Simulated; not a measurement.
# Electrostatic potential of O/Ir(100)

A slab of O/Ir(100) between vacuum on both sides (PBEsol, 6 × 6 k-points in the plane). The curve is the electrostatic potential energy of an electron, averaged over planes parallel to the surface; zero is the Fermi level.

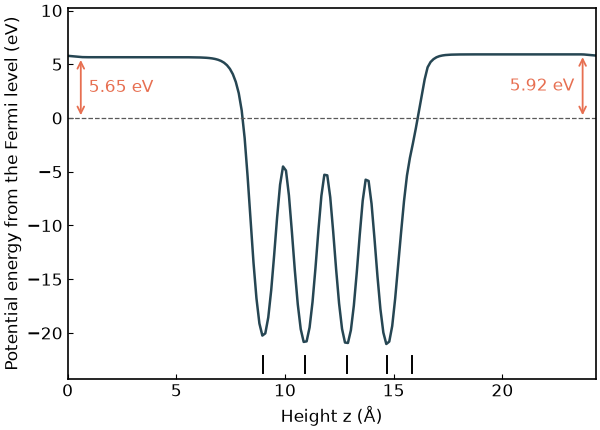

Away from the slab the potential is flat, and its height above the Fermi level is the work function: 5.92 eV on the upper face and 5.65 eV on the lower one. The difference of 0.27 eV is the step that the slab's dipole makes between its two sides. The ticks at the foot mark the five atomic layers, the adsorbate among them, 6.9 Å from the first to the last. There is one O atom to 14.7 Å² of surface. O sits on the upper face alone, in hollows; whether it would rather sit elsewhere isn't told here. The lower face is bare. Near the atoms the curve depends on how their cores are smoothed; only its flat parts count here. With so few layers the work function can still change by about a tenth of an eV as the slab grows.

Unless a measurement is named, the values are calculated.

Cost of the run (relaxation of atoms and DOS, PBEsol, Ir8O, 18 atoms, k-mesh 6×6×1, cutoff 420 eV): 3.2 min of wall time on 4 threads of Intel Xeon Platinum 8375C at 2.90GHz (Ice Lake), shared host.
